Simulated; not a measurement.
## Molecular dynamics, with input and output: SiNH₃F₂ (part 1 of 2)

SiNH₃F₂, computed with RKS PBE0-D4/6-31G*.

One setting was made poor on purpose. It belongs to a series of runs on one base structure; here: dynamics from the start. Figures and captions count atoms from 1; the log counts them from 0 in places.

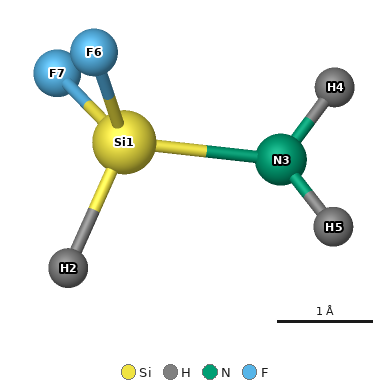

Fig. 1: The input geometry (ball-and-stick view, seen at a tilt; atoms are numbered from 1 in the order of the input). Bond lengths as drawn: F–Si 1.60 Å, H–N 1.01 Å, H–Si 1.47 Å and N–Si 1.70 Å.

### Input file
```yaml
crystal:
  periodic: [false, false, false]
  atoms:
    - { symbol: Si, position_ang: [0.071851, -0.001957, -0.003243] }
    - { symbol: H, position_ang: [0.046332, 0.327276, 1.434216] }
    - { symbol: "N", position_ang: [1.681329, -0.088898, -0.530309] }
    - { symbol: H, position_ang: [1.93448, -0.43651, -1.444474] }
    - { symbol: H, position_ang: [2.382667, 0.529966, -0.149175] }
    - { symbol: F, position_ang: [-0.83394, 1.073957, -0.771894] }
    - { symbol: F, position_ang: [-0.632219, -1.403834, -0.305322] }
basis:
  gaussian: { orbitals: "6-31G*" }
hamiltonian:
  xc: pbe0
  dispersion: d4
md:
  timestep: 2.0
  n_steps: 40
  ensemble: nve
  temperature: 100.0
  initial_velocities: maxwell_boltzmann
  seed: 601126
```

Launch command:
```bash
dft run input.yaml --threads 1 --pin off --max-ram 2048MiB --backend cpu --events-out ev --progress --plain --runs-dir out
```

### Output
```
Engine: dft, aarch64-unknown-linux-gnu
Functional definition: PBE0
  parameter a = 0.25
  parameter kappa = 0.804
  parameter beta = 0.06672455060314922
  exchange = (1 - a)*pbe_x(kappa = kappa, mu = beta*pi^2/3) + a*exact_x
  correlation = pbe_c(beta = beta)
705 factors; integrals over basis functions are off by at most 4.6e-4 eV
mean field evaluation 1: about -14837.6713 eV, gradient 5.9e1 eV
mean field evaluation 2: about -14833.2066 eV, gradient 7.5e1 eV
mean field evaluation 4: about -14843.5037 eV, gradient 1.5e0 eV
mean field evaluation 8: about -14843.5264 eV, gradient 1.2e-2 eV
mean field -14843.52636004 eV, -545.4895324281 hartree, gradient 2.1e-5 eV, S^2 0.000000; 0 other end points of the search recorded, 0 dependent functions left out
the calculation of the forces begins
reference -14843.52638477 eV, -545.4895333366 hartree; 21, 21 occupied and 49, 49 virtual orbitals, 705 factors
md step     0: t =     0.00 fs  T =   100.0 K  F+E_penalty+E_count = -14843.61782987 eV  E_kin = 0.064630 eV  conserved = -14843.55319987 eV  (23 SCF iters)
these checks for a lower state are left out or cut short: starts, cluster_reference, orbital_swaps, neighbouring_geometries, increment
705 factors; integrals over basis functions are off by at most 4.9e-4 eV
mean field evaluation 16: about -14843.4825 eV, gradient 6.9e-3 eV
mean field -14843.50113686 eV, -545.4886054931 hartree, gradient 8.7e-5 eV, S^2 0.000000; 0 other end points of the search recorded, 0 dependent functions left out
[... from here on the field's lines of each further geometry are left out, up to the last ...]
md step     1: t =     2.00 fs  T =    74.6 K  F+E_penalty+E_count = -14843.59253700 eV  E_kin = 0.048216 eV  conserved = -14843.54432078 eV  (25 SCF iters, 3 dispersion substeps)
md step     2: t =     4.00 fs  T =    75.7 K  F+E_penalty+E_count = -14843.59985975 eV  E_kin = 0.048902 eV  conserved = -14843.55095756 eV  (24 SCF iters, 3 dispersion substeps)
md step     3: t =     6.00 fs  T =    56.2 K  F+E_penalty+E_count = -14843.58016529 eV  E_kin = 0.036307 eV  conserved = -14843.54385807 eV  (24 SCF iters, 3 dispersion substeps)
md step     4: t =     8.00 fs  T =    60.2 K  F+E_penalty+E_count = -14843.59098455 eV  E_kin = 0.038910 eV  conserved = -14843.55207423 eV  (24 SCF iters, 3 dispersion substeps)
md step     5: t =    10.00 fs  T =    39.7 K  F+E_penalty+E_count = -14843.57007537 eV  E_kin = 0.025669 eV  conserved = -14843.54440594 eV  (24 SCF iters, 3 dispersion substeps)
md step     6: t =    12.00 fs  T =    56.4 K  F+E_penalty+E_count = -14843.58617399 eV  E_kin = 0.036438 eV  conserved = -14843.54973637 eV  (24 SCF iters, 3 dispersion substeps)
md step     7: t =    14.00 fs  T =    60.1 K  F+E_penalty+E_count = -14843.58572884 eV  E_kin = 0.038863 eV  conserved = -14843.54686620 eV  (24 SCF iters, 3 dispersion substeps)
md step     8: t =    16.00 fs  T =    66.5 K  F+E_penalty+E_count = -14843.59319378 eV  E_kin = 0.042970 eV  conserved = -14843.55022370 eV  (24 SCF iters, 3 dispersion substeps)
md step     9: t =    18.00 fs  T =    61.4 K  F+E_penalty+E_count = -14843.58649503 eV  E_kin = 0.039660 eV  conserved = -14843.54683543 eV  (24 SCF iters, 3 dispersion substeps)
md step    10: t =    20.00 fs  T =    65.1 K  F+E_penalty+E_count = -14843.59067910 eV  E_kin = 0.042050 eV  conserved = -14843.54862861 eV  (25 SCF iters, 3 dispersion substeps)
md step    11: t =    22.00 fs  T =    55.6 K  F+E_penalty+E_count = -14843.58542987 eV  E_kin = 0.035940 eV  conserved = -14843.54948958 eV  (24 SCF iters, 3 dispersion substeps)
md step    12: t =    24.00 fs  T =    37.0 K  F+E_penalty+E_count = -14843.57071423 eV  E_kin = 0.023883 eV  conserved = -14843.54683107 eV  (24 SCF iters, 3 dispersion substeps)
md step    13: t =    26.00 fs  T =    37.5 K  F+E_penalty+E_count = -14843.57299549 eV  E_kin = 0.024207 eV  conserved = -14843.54878853 eV  (24 SCF iters, 3 dispersion substeps)
md step    14: t =    28.00 fs  T =    34.2 K  F+E_penalty+E_count = -14843.56850696 eV  E_kin = 0.022072 eV  conserved = -14843.54643477 eV  (24 SCF iters, 3 dispersion substeps)
md step    15: t =    30.00 fs  T =    41.9 K  F+E_penalty+E_count = -14843.57788231 eV  E_kin = 0.027095 eV  conserved = -14843.55078762 eV  (24 SCF iters, 3 dispersion substeps)
md step    16: t =    32.00 fs  T =    38.7 K  F+E_penalty+E_count = -14843.56966326 eV  E_kin = 0.025040 eV  conserved = -14843.54462298 eV  (24 SCF iters, 3 dispersion substeps)
md step    17: t =    34.00 fs  T =    59.6 K  F+E_penalty+E_count = -14843.58984888 eV  E_kin = 0.038543 eV  conserved = -14843.55130609 eV  (24 SCF iters, 3 dispersion substeps)
md step    18: t =    36.00 fs  T =    45.9 K  F+E_penalty+E_count = -14843.57464934 eV  E_kin = 0.029659 eV  conserved = -14843.54498998 eV  (24 SCF iters, 3 dispersion substeps)
md step    19: t =    38.00 fs  T =    52.7 K  F+E_penalty+E_count = -14843.58569895 eV  E_kin = 0.034076 eV  conserved = -14843.55162326 eV  (24 SCF iters, 3 dispersion substeps)
md step    20: t =    40.00 fs  T =    38.4 K  F+E_penalty+E_count = -14843.56812343 eV  E_kin = 0.024788 eV  conserved = -14843.54333558 eV  (24 SCF iters, 3 dispersion substeps)
md step    21: t =    42.00 fs  T =    49.2 K  F+E_penalty+E_count = -14843.58395941 eV  E_kin = 0.031805 eV  conserved = -14843.55215410 eV  (25 SCF iters, 3 dispersion substeps)
md step    22: t =    44.00 fs  T =    25.8 K  F+E_penalty+E_count = -14843.56017981 eV  E_kin = 0.016684 eV  conserved = -14843.54349612 eV  (25 SCF iters, 3 dispersion substeps)
md step    23: t =    46.00 fs  T =    44.2 K  F+E_penalty+E_count = -14843.58007798 eV  E_kin = 0.028583 eV  conserved = -14843.55149476 eV  (24 SCF iters, 3 dispersion substeps)
md step    24: t =    48.00 fs  T =    38.6 K  F+E_penalty+E_count = -14843.56867585 eV  E_kin = 0.024979 eV  conserved = -14843.54369648 eV  (24 SCF iters, 3 dispersion substeps)
md step    25: t =    50.00 fs  T =    52.5 K  F+E_penalty+E_count = -14843.58614386 eV  E_kin = 0.033909 eV  conserved = -14843.55223511 eV  (24 SCF iters, 3 dispersion substeps)
md step    26: t =    52.00 fs  T =    36.2 K  F+E_penalty+E_count = -14843.56763742 eV  E_kin = 0.023365 eV  conserved = -14843.54427217 eV  (24 SCF iters, 3 dispersion substeps)
md step    27: t =    54.00 fs  T =    51.3 K  F+E_penalty+E_count = -14843.58419190 eV  E_kin = 0.033123 eV  conserved = -14843.55106856 eV  (24 SCF iters, 3 dispersion substeps)
md step    28: t =    56.00 fs  T =    36.0 K  F+E_penalty+E_count = -14843.56861378 eV  E_kin = 0.023284 eV  conserved = -14843.54532995 eV  (24 SCF iters, 3 dispersion substeps)
md step    29: t =    58.00 fs  T =    36.4 K  F+E_penalty+E_count = -14843.57402247 eV  E_kin = 0.023556 eV  conserved = -14843.55046674 eV  (25 SCF iters, 3 dispersion substeps)
md step    30: t =    60.00 fs  T =    30.7 K  F+E_penalty+E_count = -14843.56590899 eV  E_kin = 0.019854 eV  conserved = -14843.54605494 eV  (24 SCF iters, 3 dispersion substeps)
md step    31: t =    62.00 fs  T =    41.4 K  F+E_penalty+E_count = -14843.57611050 eV  E_kin = 0.026777 eV  conserved = -14843.54933307 eV  (25 SCF iters, 3 dispersion substeps)
md step    32: t =    64.00 fs  T =    35.4 K  F+E_penalty+E_count = -14843.57063972 eV  E_kin = 0.022870 eV  conserved = -14843.54776930 eV  (24 SCF iters, 3 dispersion substeps)
md step    33: t =    66.00 fs  T =    37.3 K  F+E_penalty+E_count = -14843.57241372 eV  E_kin = 0.024106 eV  conserved = -14843.54830796 eV  (25 SCF iters, 3 dispersion substeps)
md step    34: t =    68.00 fs  T =    45.3 K  F+E_penalty+E_count = -14843.57808380 eV  E_kin = 0.029275 eV  conserved = -14843.54880833 eV  (25 SCF iters, 3 dispersion substeps)
md step    35: t =    70.00 fs  T =    39.8 K  F+E_penalty+E_count = -14843.57271513 eV  E_kin = 0.025695 eV  conserved = -14843.54702052 eV  (25 SCF iters, 3 dispersion substeps)
md step    36: t =    72.00 fs  T =    38.5 K  F+E_penalty+E_count = -14843.57477631 eV  E_kin = 0.024853 eV  conserved = -14843.54992285 eV  (24 SCF iters, 3 dispersion substeps)
md step    37: t =    74.00 fs  T =    35.1 K  F+E_penalty+E_count = -14843.56841287 eV  E_kin = 0.022687 eV  conserved = -14843.54572578 eV  (25 SCF iters, 3 dispersion substeps)
md step    38: t =    76.00 fs  T =    48.9 K  F+E_penalty+E_count = -14843.58223092 eV  E_kin = 0.031635 eV  conserved = -14843.55059615 eV  (25 SCF iters, 3 dispersion substeps)
md step    39: t =    78.00 fs  T =    36.0 K  F+E_penalty+E_count = -14843.56800625 eV  E_kin = 0.023272 eV  conserved = -14843.54473380 eV  (25 SCF iters, 3 dispersion substeps)
the calculation of the forces begins
reference -14843.49319654 eV, -545.4883136916 hartree; 21, 21 occupied and 49, 49 virtual orbitals, 705 factors
705 factors; integrals over basis functions are off by at most 4.5e-4 eV
mean field evaluation 256: about -14843.4932 eV, gradient 7.3e-4 eV
mean field -14843.49317195 eV, -545.4883127882 hartree, gradient 8.5e-5 eV, S^2 0.000000; 1 other end points of the search recorded, 0 dependent functions left out
the calculation of the forces begins
reference -14843.49319654 eV, -545.4883136916 hartree; 21, 21 occupied and 49, 49 virtual orbitals, 705 factors
md step    40: t =    80.00 fs  T =    50.8 K  F+E_penalty+E_count = -14843.58457095 eV  E_kin = 0.032844 eV  conserved = -14843.55172713 eV  (24 SCF iters, 3 dispersion substeps)
```

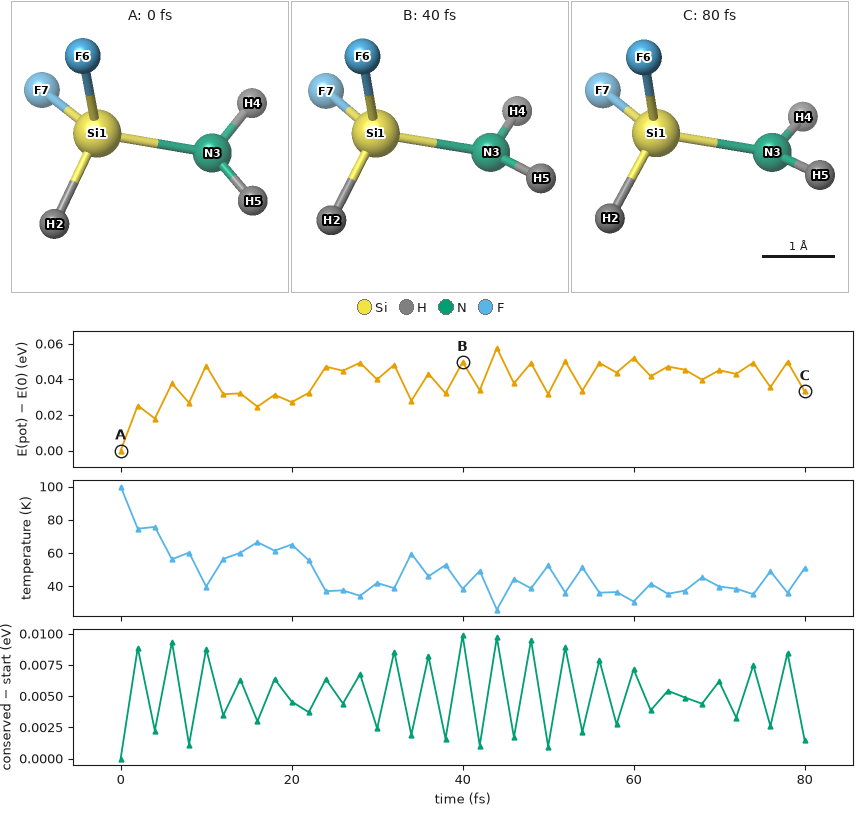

Fig. 2: Frames of the molecular dynamics (ball-and-stick, seen at a tilt) above the curves, on which the letters mark them. The trajectory kept here has 41 frames over 80 fs. The temperature starts at 100 K, ranges from 26 to 100 K and averages 40 K over the second half. The potential energy ends 0.033 eV above its first value. The conserved quantity stays within 0.0099 eV. After an unweighted best fit of the last frame on the first, the root-mean-square displacement is 0.19 Å, and H5 has moved furthest (0.32 Å).

```
Total energy: -14843.58459554 eV, -545.4916725430 hartree
Atom 0 at     0.054498    -0.008440     0.000415 Å, force     0.467587     0.229571    -0.402407 eV/Å
Atom 1 at    -0.061193     0.361317     1.401085 Å, force     0.030903    -0.049002     0.486384 eV/Å
Atom 2 at     1.676686    -0.083627    -0.530053 Å, force    -0.497397    -0.092151     0.297702 eV/Å
Atom 3 at     1.970615    -0.734813    -1.237398 Å, force     0.015961    -0.121091    -0.171598 eV/Å
Atom 4 at     2.268994     0.727215    -0.486916 Å, force     0.172967     0.155775     0.017612 eV/Å
Atom 5 at    -0.812483     1.095675    -0.759886 Å, force    -0.160052     0.109050    -0.227416 eV/Å
Atom 6 at    -0.614781    -1.416299    -0.314236 Å, force    -0.029968    -0.232152    -0.000276 eV/Å
Dipole moment:     0.475143     0.090482    -0.028370 e Å
```

### Trajectory as extended XYZ (Å, eV, eV/Å), 41 frames, from step=0 to step=40
```
7
Properties=species:S:1:pos:R:3:forces:R:3 step=0 time_fs=0.0 energy=-14843.61783 temperature=100.0
Si    0.0719   -0.0020   -0.0032   -0.0019   0.0048   0.0036
H     0.0463    0.3273    1.4342    0.0007   0.0016   0.0001
N     1.6813   -0.0889   -0.5303    0.0154   0.0098   0.0045
H     1.9345   -0.4365   -1.4445   -0.0013   0.0030  -0.0012
H     2.3827    0.5300   -0.1492   -0.0098  -0.0114  -0.0044
F    -0.8339    1.0740   -0.7719    0.0009  -0.0015  -0.0015
F    -0.6322   -1.4038   -0.3053   -0.0040  -0.0063  -0.0010
7
Properties=species:S:1:pos:R:3:forces:R:3 step=1 time_fs=2.0 energy=-14843.59254 temperature=74.6
Si    0.0681   -0.0028   -0.0013    0.1927   0.3618   0.3031
H     0.0270    0.3568    1.4489    0.0402  -0.1596  -0.3463
N     1.6813   -0.0917   -0.5305    0.7649   0.1696  -0.4558
H     1.9297   -0.4608   -1.4606   -0.2342   0.3120   0.7990
H     2.4125    0.5358   -0.1668   -0.6875  -0.5109  -0.2787
F    -0.8341    1.0761   -0.7716    0.0007  -0.0413  -0.0200
F    -0.6267   -1.4033   -0.3074   -0.0768  -0.1316  -0.0013
7
Properties=species:S:1:pos:R:3:forces:R:3 step=2 time_fs=4.0 energy=-14843.59986 temperature=75.7
Si    0.0646   -0.0031    0.0011    0.4082   0.5986   0.3324
H     0.0093    0.3801    1.4504    0.0723  -0.2507  -0.4227
N     1.6834   -0.0940   -0.5320    0.0294  -0.0063  -0.1191
H     1.9160   -0.4732   -1.4461   -0.1033   0.0608   0.2381
H     2.4160    0.5222   -0.1951   -0.2806  -0.0942   0.0099
F    -0.8343    1.0781   -0.7713    0.0081  -0.0770  -0.0380
F    -0.6214   -1.4030   -0.3094   -0.1340  -0.2312  -0.0005
7
Properties=species:S:1:pos:R:3:forces:R:3 step=3 time_fs=6.0 energy=-14843.58016 temperature=56.2
Si    0.0616   -0.0025    0.0040    0.5916   0.6698   0.0503
H    -0.0057    0.3939    1.4356    0.0868  -0.2412  -0.1789
N     1.6856   -0.0963   -0.5338   -1.2264  -0.2616   0.5592
H     1.8984   -0.4832   -1.4225    0.1491  -0.4187  -0.8085
H     2.4087    0.5049   -0.2230    0.5521   0.6401   0.4284
F    -0.8345    1.0800   -0.7712    0.0153  -0.1028  -0.0549
F    -0.6163   -1.4033   -0.3115   -0.1685  -0.2857   0.0043
7
Properties=species:S:1:pos:R:3:forces:R:3 step=4 time_fs=8.0 energy=-14843.59099 temperature=60.2
Si    0.0595   -0.0011    0.0069    0.6670   0.5982  -0.4117
H    -0.0173    0.3984    1.4140    0.0831  -0.1539   0.2544
N     1.6844   -0.0994   -0.5340   -0.6725  -0.1193   0.2543
H     1.8865   -0.5092   -1.4298    0.0524  -0.1373  -0.2103
H     2.4226    0.5121   -0.2345    0.0446   0.2128   0.1641
F    -0.8347    1.0817   -0.7711    0.0095  -0.1129  -0.0665
F    -0.6116   -1.4040   -0.3136   -0.1842  -0.2878   0.0156
7
Properties=species:S:1:pos:R:3:forces:R:3 step=5 time_fs=10.0 energy=-14843.57007 temperature=39.7
Si    0.0582    0.0012    0.0093    0.6484   0.4568  -0.7343
H    -0.0258    0.3970    1.4022    0.0755  -0.0755   0.5483
N     1.6813   -0.1027   -0.5336    0.2601   0.0492  -0.3165
H     1.8765   -0.5405   -1.4452   -0.0946   0.3611   0.7474
H     2.4382    0.5275   -0.2397   -0.7103  -0.4476  -0.2103
F    -0.8348    1.0831   -0.7712   -0.0005  -0.1084  -0.0673
F    -0.6072   -1.4054   -0.3156   -0.1786  -0.2356   0.0328
7
Properties=species:S:1:pos:R:3:forces:R:3 step=6 time_fs=12.0 energy=-14843.58617 temperature=56.4
Si    0.0579    0.0041    0.0106    0.5720   0.3235  -0.6305
H    -0.0314    0.3928    1.4113    0.0817  -0.0859   0.4159
N     1.6789   -0.1060   -0.5340   -0.1202  -0.0319  -0.1165
H     1.8630   -0.5580   -1.4320    0.0088   0.2431   0.4547
H     2.4266    0.5257   -0.2530   -0.3882  -0.2195  -0.1214
F    -0.8349    1.0843   -0.7714   -0.0028  -0.0931  -0.0550
F    -0.6033   -1.4073   -0.3175   -0.1511  -0.1361   0.0528
7
Properties=species:S:1:pos:R:3:forces:R:3 step=7 time_fs=14.0 energy=-14843.58573 temperature=60.1
Si    0.0584    0.0074    0.0111    0.4305   0.1904  -0.2184
H    -0.0338    0.3852    1.4364    0.0977  -0.1491  -0.0183
N     1.6763   -0.1093   -0.5347   -1.2204  -0.1821   0.6288
H     1.8497   -0.5662   -1.4014    0.2452  -0.3409  -0.6531
H     2.4001    0.5155   -0.2709    0.5579   0.5567   0.2181
F    -0.8351    1.0853   -0.7717   -0.0006  -0.0692  -0.0308
F    -0.5996   -1.4094   -0.3194   -0.1103  -0.0059   0.0737
7
Properties=species:S:1:pos:R:3:forces:R:3 step=8 time_fs=16.0 energy=-14843.59319 temperature=66.5
Si    0.0594    0.0110    0.0113    0.2013   0.0092   0.1429
H    -0.0325    0.3720    1.4607    0.1028  -0.1714  -0.3885
N     1.6702   -0.1131   -0.5338   -0.7335  -0.0069   0.5125
H     1.8459   -0.5874   -1.3958    0.2053  -0.2348  -0.4534
H     2.3950    0.5267   -0.2804    0.3033   0.3102   0.0910
F    -0.8352    1.0862   -0.7721   -0.0069  -0.0376   0.0010
F    -0.5961   -1.4115   -0.3211   -0.0723   0.1313   0.0945
7
Properties=species:S:1:pos:R:3:forces:R:3 step=9 time_fs=18.0 energy=-14843.58649 temperature=61.4
Si    0.0607    0.0146    0.0116   -0.0664  -0.2393   0.2258
H    -0.0273    0.3522    1.4702    0.0837  -0.1096  -0.4644
N     1.6622   -0.1170   -0.5314    0.6085   0.1774  -0.2845
H     1.8499   -0.6177   -1.4075   -0.0371   0.3773   0.5966
H     2.4015    0.5497   -0.2865   -0.5276  -0.4579  -0.2212
F    -0.8354    1.0870   -0.7724   -0.0175  -0.0041   0.0352
F    -0.5928   -1.4134   -0.3226   -0.0436   0.2563   0.1124
7
Properties=species:S:1:pos:R:3:forces:R:3 step=10 time_fs=20.0 energy=-14843.59068 temperature=65.1
Si    0.0620    0.0179    0.0123   -0.2773  -0.5362  -0.0040
H    -0.0189    0.3281    1.4619    0.0403   0.0244  -0.2142
N     1.6558   -0.1204   -0.5297    0.7763   0.1375  -0.3928
H     1.8525   -0.6334   -1.3964   -0.0877   0.3691   0.5811
H     2.3878    0.5551   -0.3011   -0.4087  -0.3730  -0.1624
F    -0.8356    1.0878   -0.7727   -0.0184   0.0240   0.0692
F    -0.5896   -1.4148   -0.3239   -0.0244   0.3542   0.1231
7
Properties=species:S:1:pos:R:3:forces:R:3 step=11 time_fs=22.0 energy=-14843.58543 temperature=55.6
Si    0.0628    0.0204    0.0130   -0.4051  -0.8071  -0.3979
H    -0.0089    0.3051    1.4454   -0.0145   0.1790   0.2078
N     1.6515   -0.1233   -0.5292   -0.1333   0.0247   0.2858
H     1.8517   -0.6351   -1.3631    0.0992  -0.3071  -0.4755
H     2.3585    0.5463   -0.3218    0.4849   0.4585   0.1532
F    -0.8358    1.0887   -0.7729   -0.0098   0.0438   0.1018
F    -0.5864   -1.4154   -0.3249   -0.0213   0.4082   0.1248
```

The PBE0-D4/6-31G* dynamics run behind this (7 atoms in its input) took 75 s of wall time on one thread of Arm Neoverse V2, with a peak memory of 0.12 GiB. The host was shared, and the program was a development build.
